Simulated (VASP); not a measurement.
## AlInN$_{2}$: potential calculation (part 1 of 2)

AlInN$_{2}$ (interface cell, 16 atoms in the cell), computed with Kohn-Sham DFT of a periodic cell, LDA, VASP PAW LDA potentials, recommended, no spin polarisation (VASP 6.6.1).

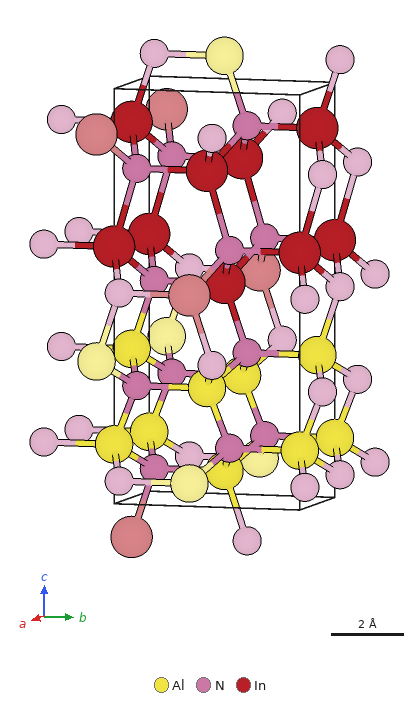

Figure 1. The structure (ball-and-stick view of the cell of the calculation, seen slightly off an axis; neighbours outside the cell are drawn fainter). An atom can appear more than once, as a periodic image.

## INCAR
```
SYSTEM = AlInN2
PREC     = Accurate       ! precision mode
ENCUT    = 220            ! plane-wave cutoff, eV
EDIFF    = 1E-6           ! SCF threshold, eV
ISMEAR   = 0              ! smearing method
SIGMA    = 0.05           ! smearing width, eV
LREAL    = .False.        ! projectors in reciprocal space
LASPH    = .True.         ! aspherical terms in the spheres
NELM     = 60             ! most SCF steps
ALGO     = Normal         ! electronic algorithm
ISIF     = 2              ! what is computed and relaxed
LWAVE    = .False.        ! write WAVECAR
LCHARG   = .True.         ! write CHGCAR
LVHAR    = .True.       
KPAR     = 2
```

## KPOINTS
```
Automatic mesh
0
Gamma
  3 2 1
  0 0 0
```

## POSCAR
```
AlInN2
1.0
    3.3322999875      0.0000000000      0.0000000000
    0.0000000000      5.3983259798      0.0000000000
    0.0000000000      0.0000000000     11.6064492532
Al N In
4 8 4
Direct
    0.0000000000      0.0000000000      0.1432088544
    0.5000000000      0.0000000000      0.3580221361
    0.5000000000      0.5000000000      0.0716044272
    0.0000000000      0.5000000000      0.2864177088
    0.0000000000      0.6220000000      0.1432088544
    0.5000000000      0.6220000000      0.3580221361
    0.5000000000      0.1220000000      0.0716044272
    0.0000000000      0.1220000000      0.2864177088
    0.0000000000      0.6220000000      0.6197510422
    0.5000000000      0.6220000000      0.9049377605
    0.5000000000      0.1220000000      0.5246888027
    0.0000000000      0.1220000000      0.8098755211
    0.0000000000      0.0000000000      0.6197510422
    0.5000000000      0.0000000000      0.9049377605
    0.5000000000      0.5000000000      0.5246888027
    0.0000000000      0.5000000000      0.8098755211
```

Hardware: 8 threads of Intel Xeon (Sapphire Rapids), 192 GiB of memory available, shared host.

Launch command:
```bash
cat potpaw_LDA.64/Al/POTCAR potpaw_LDA.64/N/POTCAR potpaw_LDA.64/In_d/POTCAR > POTCAR
mpirun -np 8 vasp_std > vasp.out
```

## OSZICAR
```
N       E                     dE             d eps       ncg     rms          rms(c)
DAV:   1     0.730087886127E+03    0.73009E+03   -0.28822E+04   512   0.100E+03
DAV:   2    -0.146500411274E+02   -0.74474E+03   -0.71356E+03   576   0.331E+02
DAV:   3    -0.117569209570E+03   -0.10292E+03   -0.10109E+03   624   0.137E+02
DAV:   4    -0.121951105216E+03   -0.43819E+01   -0.43548E+01   632   0.293E+01
DAV:   5    -0.122134890897E+03   -0.18379E+00   -0.18367E+00   680   0.508E+00    0.279E+01
DAV:   6    -0.111204856583E+03    0.10930E+02   -0.33764E+01   752   0.363E+01    0.184E+01
DAV:   7    -0.110618630882E+03    0.58623E+00   -0.39880E+00   672   0.799E+00    0.643E+00
DAV:   8    -0.110409333430E+03    0.20930E+00   -0.33943E-01   744   0.363E+00    0.356E+00
DAV:   9    -0.110348454015E+03    0.60879E-01   -0.94487E-02   752   0.231E+00    0.111E+00
DAV:  10    -0.110344070141E+03    0.43839E-02   -0.13766E-02   704   0.798E-01    0.614E-01
DAV:  11    -0.110344083928E+03   -0.13787E-04   -0.39874E-03   728   0.292E-01    0.343E-01
DAV:  12    -0.110344093987E+03   -0.10059E-04   -0.46163E-04   808   0.113E-01    0.497E-02
DAV:  13    -0.110344079039E+03    0.14948E-04   -0.70066E-05   704   0.471E-02    0.453E-02
DAV:  14    -0.110344079153E+03   -0.11448E-06   -0.16595E-05   584   0.194E-02    0.184E-02
DAV:  15    -0.110344079041E+03    0.11215E-06   -0.41954E-06   504   0.107E-02
   1 F= -.11034408E+03 E0= -.11034246E+03  d E =-.323118E-02
```

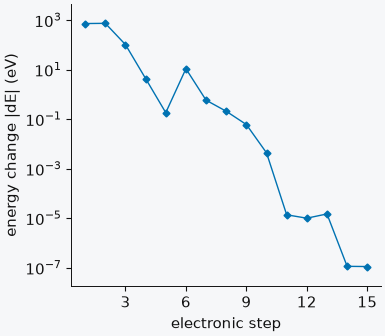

Figure 2. Convergence of the self-consistent field: energy change |dE| against the electronic step. It takes 15 electronic steps. The density is held fixed in the first few steps, and dE rises again when its update begins.

## Parts of OUTCAR
```
SYSTEM = AlInN2
   PREC = Accurate
   ENCUT = 220
   EDIFF = 1E-6
   ISMEAR = 0
   LREAL = .False.
   LASPH = .True.
   NELM = 60
   ISIF = 2

 ion  position               nearest neighbor table
   1  0.000  0.000  0.143-   8 1.79   7 1.97   7 1.97   5 2.04   2 3.00   2 3.00   4 3.17   4 3.17
                            14 3.23  14 3.23   3 3.28   3 3.28   3 3.28   3 3.28
   2  0.500  0.000  0.358-   8 1.97   8 1.97   6 2.04  11 2.04   1 3.00   1 3.00   4 3.28   4 3.28
                             4 3.28   4 3.28  15 3.32  15 3.32  13 3.46  13 3.46
   3  0.500  0.500  0.072-   5 1.97   5 1.97   7 2.04  10 2.04   4 3.00   4 3.00   1 3.28   1 3.28
                             1 3.28   1 3.28  14 3.32  14 3.32  16 3.46  16 3.46
   4  0.000  0.500  0.286-   5 1.79   6 1.97   6 1.97   8 2.04   3 3.00   3 3.00   1 3.17   1 3.17
                            15 3.23  15 3.23   2 3.28   2 3.28   2 3.28   2 3.28
   5  0.000  0.622  0.143-   4 1.79   3 1.97   3 1.97   1 2.04
   6  0.500  0.622  0.358-   4 1.97   4 1.97   2 2.04  15 2.04
   7  0.500  0.122  0.072-   1 1.97   1 1.97   3 2.04  14 2.04
   8  0.000  0.122  0.286-   1 1.79   2 1.97   2 1.97   4 2.04
   9  0.000  0.622  0.620-  13 2.04  15 2.10  15 2.10  16 2.30
  10  0.500  0.622  0.905-  14 2.04   3 2.04  16 2.10  16 2.10
  11  0.500  0.122  0.525-  15 2.04   2 2.04  13 2.10  13 2.10
  12  0.000  0.122  0.810-  16 2.04  14 2.10  14 2.10  13 2.30
  13  0.000  0.000  0.620-   9 2.04  11 2.10  11 2.10  12 2.30  15 3.36  15 3.36  15 3.36  15 3.36
                             2 3.46   2 3.46  16 3.49  16 3.49  14 3.71  14 3.71
  14  0.500  0.000  0.905-  10 2.04   7 2.04  12 2.10  12 2.10   1 3.23   1 3.23   3 3.32   3 3.32
                            16 3.36  16 3.36  16 3.36  16 3.36  13 3.71  13 3.71
  15  0.500  0.500  0.525-  11 2.04   6 2.04   9 2.10   9 2.10   4 3.23   4 3.23   2 3.32   2 3.32
                            13 3.36  13 3.36  13 3.36  13 3.36  16 3.71  16 3.71
  16  0.000  0.500  0.810-  12 2.04  10 2.10  10 2.10   9 2.30  14 3.36  14 3.36  14 3.36  14 3.36
                             3 3.46   3 3.46  13 3.49  13 3.49  15 3.71  15 3.71

  LATTYP: Found a simple orthorhombic cell.
 ALAT       =     3.3322999875
 B/A-ratio  =     1.6200000000
 C/A-ratio  =     3.4830145235

  Lattice vectors:

 A1 = (   3.3322999875,   0.0000000000,   0.0000000000)
 A2 = (   0.0000000000,   5.3983259798,   0.0000000000)
 A3 = (   0.0000000000,   0.0000000000,  11.6064492532)

Analysis of symmetry for initial positions (statically):
=====================================================================
 Subroutine PRICEL returns:
 Original cell was already a primitive cell.

 Routine SETGRP: Setting up the symmetry group for a
 simple orthorhombic supercell.

 Subroutine GETGRP returns: Found  4 space group operations
 (whereof  2 operations were pure point group operations)
 out of a pool of  8 trial point group operations.

The static configuration has the point symmetry C_1h.
 The point group associated with its full space group is C_2v.

Analysis of symmetry for dynamics (positions and initial velocities):
=====================================================================
 Subroutine PRICEL returns:
 Original cell was already a primitive cell.

 Routine SETGRP: Setting up the symmetry group for a
 simple orthorhombic supercell.

 Subroutine GETGRP returns: Found  4 space group operations
 (whereof  2 operations were pure point group operations)
 out of a pool of  8 trial point group operations.

The dynamic configuration has the point symmetry C_1h.
 The point group associated with its full space group is C_2v.

 Subroutine INISYM returns: Found  4 space group operations
 (whereof  2 operations are pure point group operations),
 and found     1 'primitive' translations

----------------------------------------------------------------------------------------

                                     Primitive cell

  volume of cell :     208.7866

  direct lattice vectors                    reciprocal lattice vectors
     3.332299987  0.000000000  0.000000000     0.300093030  0.000000000  0.000000000
     0.000000000  5.398325980  0.000000000     0.000000000  0.185242611  0.000000000
     0.000000000  0.000000000 11.606449253     0.000000000  0.000000000  0.086158995

  length of vectors
     3.332299987  5.398325980 11.606449253     0.300093030  0.185242611  0.086158995

  position of ions in fractional coordinates (direct lattice)
     0.000000000  0.000000000  0.143208854
     0.500000000  0.000000000  0.358022136
     0.500000000  0.500000000  0.071604427
     0.000000000  0.500000000  0.286417709
     0.000000000  0.622000000  0.143208854
     0.500000000  0.622000000  0.358022136
     0.500000000  0.122000000  0.071604427
     0.000000000  0.122000000  0.286417709
     0.000000000  0.622000000  0.619751042
     0.500000000  0.622000000  0.904937760
     0.500000000  0.122000000  0.524688803
     0.000000000  0.122000000  0.809875521
     0.000000000  0.000000000  0.619751042
     0.500000000  0.000000000  0.904937760
     0.500000000  0.500000000  0.524688803
     0.000000000  0.500000000  0.809875521

  ion indices of the primitive-cell ions
   primitive index   ion index
                 1           1
                 2           2
                 3           3
                 4           4
                 5           5
                 6           6
                 7           7
                 8           8
                 9           9
                10          10
                11          11
                12          12
                13          13
                14          14
                15          15
                16          16

----------------------------------------------------------------------------------------

 KPOINTS: Automatic mesh

Automatic generation of k-mesh.
 Grid dimensions read from file:
 generate k-points for:    3    2    1

 Generating k-lattice:

  Cartesian coordinates                     Fractional coordinates (reciprocal lattice)
     0.100031010  0.000000000  0.000000000     0.333333333  0.000000000  0.000000000
     0.000000000  0.092621306  0.000000000     0.000000000  0.500000000  0.000000000
     0.000000000  0.000000000  0.086158995     0.000000000  0.000000000  1.000000000

  Length of vectors
     0.100031010  0.092621306  0.086158995

  Shift w.r.t. Gamma in fractional coordinates (k-lattice)
     0.000000000  0.000000000  0.000000000

 Subroutine IBZKPT returns following result:
 ===========================================

 Found      4 irreducible k-points:

 Following reciprocal coordinates:
            Coordinates               Weight
  0.000000  0.000000  0.000000      1.000000
  0.333333  0.000000  0.000000      2.000000
  0.000000  0.500000  0.000000      1.000000
  0.333333  0.500000  0.000000      2.000000
   k-points           NKPTS =      4   k-points in BZ     NKDIM =      4   number of bands    NBANDS=     64
   number of dos      NEDOS =    301   number of ions     NIONS =     16
   total plane-waves  NPLWV =  25088
   dimension x,y,z NGX =    16 NGY =   28 NGZ =   56
   dimension x,y,z NGXF=    32 NGYF=   56 NGZF=  112
   ions per type =               4   8   4
   NGX,Y,Z   is equivalent  to a cutoff of   7.98,  8.62,  8.02 a.u.
   NGXF,Y,Z  is equivalent  to a cutoff of  15.96, 17.25, 16.04 a.u.
 SYSTEM =  AlInN2
   PREC   = accura    normal or accurate (medium, high low for compatibility)
   ISTART =      0    job   : 0-new  1-cont  2-samecut
   ICHARG =      2    charge: 1-file 2-atom 10-const
   ISPIN  =      1    spin polarized calculation?
   LNONCOLLINEAR =      F non collinear calculations
   LSORBIT =      F    spin-orbit coupling
   LASPH  =      T    aspherical Exc in radial PAW
   ENCUT  =  220.0 eV  16.17 Ry    4.02 a.u.   4.03  6.53 14.04*2*pi/ulx,y,z
   NELM   =     60;   NELMIN=  2; NELMDL= -5     # of ELM steps
   EDIFF  = 0.1E-05   stopping-criterion for ELM
   LREAL  =      F    real-space projection
   EDIFFG = 0.1E-04   stopping-criterion for IOM
   NSW    =      0    number of steps for IOM
   IBRION =     -1    ionic relax: 0-MD 1-quasi-New 2-CG
   NFREE  =      0    steps in history (QN), initial steepest desc. (CG)
   ISIF   =      2    stress and relaxation
   ISYM   =      2    0-nonsym 1-usesym 2-fastsym
   POTIM  = 0.5000    time-step for ionic-motion
   TEBEG  =    0.0;   TEEND  =   0.0 temperature during run
   PSTRESS=    0.0 pullay stress
   NELECT =     104.0000    total number of electrons
   NUPDOWN=      -1.0000    fix difference up-down
   EMIN   =  10.00;   EMAX   =-10.00  energy-range for DOS
   EFERMI =   0.00;   METHOD = LEGACY
   ISMEAR =     0;   SIGMA  =   0.05  broadening in eV -4-tet -1-fermi 0-gaus
   EFERMI_NEDOS =   21; number of points for ismear=-14 and -15
   IALGO  =     38    algorithm
   IMIX   =      4    mixing-type and parameters
     AMIX     =   0.40;   BMIX     =  1.00
     AMIX_MAG =   1.60;   BMIX_MAG =  1.00
  volume/ion in A,a.u.               =      13.05        88.06
  Fermi-wavevector in a.u.,A,eV,Ry     =   1.297732  2.452358 22.913693  1.684109
  Thomas-Fermi vector in A             =   2.429106
   LORBIT       =      0    0 simple, 1 ext, 2 COOP (PROOUT), +10 PAW based schemes
   GGA     = CA    functional components
   LHFCALC =     F    Hartree Fock is set to
   AEXX    =    0.0000 exact exchange contribution
   IVDW    =     0    specifies the selected vdW correction
   LEPSILON=     F    determine dielectric tensor
   LRPA    =     F    only Hartree local field effects (RPA)
 non-spin polarized calculation
 Gauss-broadening in eV      SIGMA  =   0.05
  energy-cutoff  :      220.00
  volume of cell :      208.79
 maximum number of plane-waves:      1558
   NGX =  9   NGY = 13   NGZ = 29

 number of electron     104.0000334 magnetization

 Free energy of the ion-electron system (eV)
  ---------------------------------------------------
  ext. energy  EPLUGINS =         0.00000000
  ---------------------------------------------------
  free energy    TOTEN  =      -110.34407904 eV

  energy without entropy =     -110.34084787  energy(sigma->0) =     -110.34246345

 E-fermi :   7.0996     XC(G=0): -11.1711     alpha+bet :-14.4225

 val. band max:        7.0478901844   @ k =   0.0000   0.0000   0.0000
 cond. band min:       7.1512439339   @ k =   0.0000   0.0000   0.0000
 fundamental gap:      0.1033537495
 Fermi energy:         7.0995670592
```

Cost: the VASP run behind this (16 atoms in its input) took 6.7 s of wall time on 8 MPI ranks of Intel Xeon Platinum 8488C (Sapphire Rapids). The machine was shared with other jobs.
